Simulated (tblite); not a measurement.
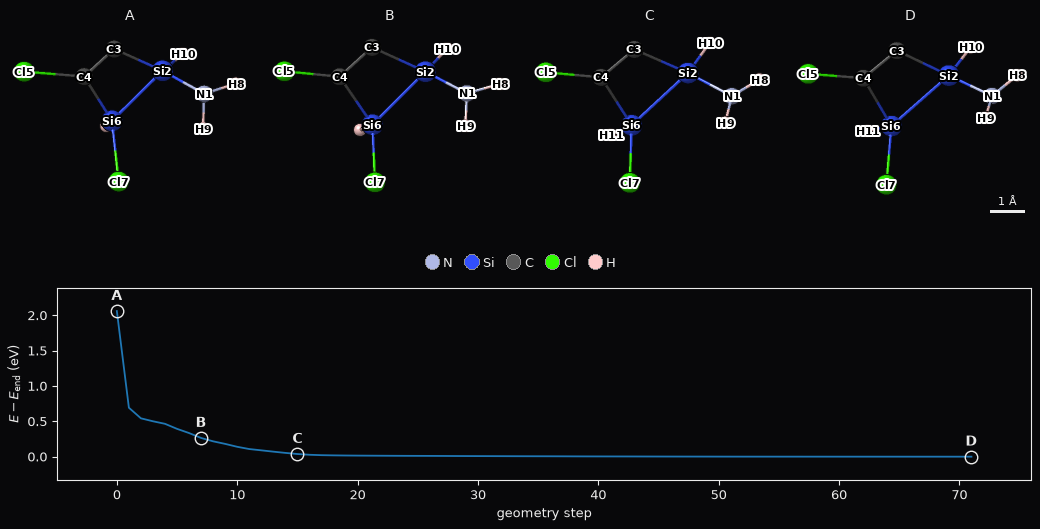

Frames of a relaxation of C2H4Cl2NSi2 (multiplicity 2), marked on the history of the run. Style: ball-and-stick. Shown face on.

These are results of tblite, GFN2-xTB geometry optimisation, gas phase, not measurements. 

What happens along the run?

The largest moves after the best rigid fit, 0.58 Å, are those of H9 and H11. Largest moves by element: H 0.58 Å, Cl 0.44 Å, N 0.41 Å, Si 0.28 Å, C 0.10 Å. Among the contacts that change: Si2–C3 1.703 → 1.905 Å, C4–Si6 1.753 → 1.949 Å, Si2–Si6 2.168 → 2.333 Å, C4–Cl5 1.852 → 1.717 Å. Bond angles that change, for instance: Si2–Si6–H11 110.1° → 126.9°, Si6–Si2–H10 110.9° → 124.3°, Si2–N1–H9 108.8° → 119.4°. After 71 geometry steps the energy has fallen by 2.061 eV. From step 0 to 7: H11 moves most (0.22 Å), energy −1.796 eV. From step 7 to 15: H11 moves most (0.32 Å), energy −0.227 eV. From step 15 to 71: H9 moves most (0.24 Å), energy −0.038 eV.

| step | E − E(0), eV |
| --- | --- |
| 0 | 0.0000 |
| 1 | -1.3680 |
| 2 | -1.5181 |
| 3 | -1.5598 |
| 4 | -1.5958 |
| 5 | -1.6671 |
| 6 | -1.7264 |
| 7 | -1.7960 |
| 8 | -1.8436 |
| 9 | -1.8800 |
| 10 | -1.9210 |
| 13 | -1.9897 |
| 16 | -2.0339 |
| 20 | -2.0457 |
| 23 | -2.0483 |
| 26 | -2.0499 |
| 29 | -2.0522 |
| 32 | -2.0537 |
| 36 | -2.0553 |
| 39 | -2.0570 |
| 42 | -2.0577 |
| 45 | -2.0587 |
| 49 | -2.0595 |
| 52 | -2.0601 |
| 55 | -2.0603 |
| 58 | -2.0604 |
| 61 | -2.0605 |
| 65 | -2.0606 |
| 68 | -2.0607 |
| 71 | -2.0607 |

Time and hardware: the GFN2-xTB geometry optimisation behind this (11 atoms in its input) needed 0.95 s of wall time on one thread of Arm Neoverse N1, with a peak memory of 0.18 GiB. The host was shared with other jobs.
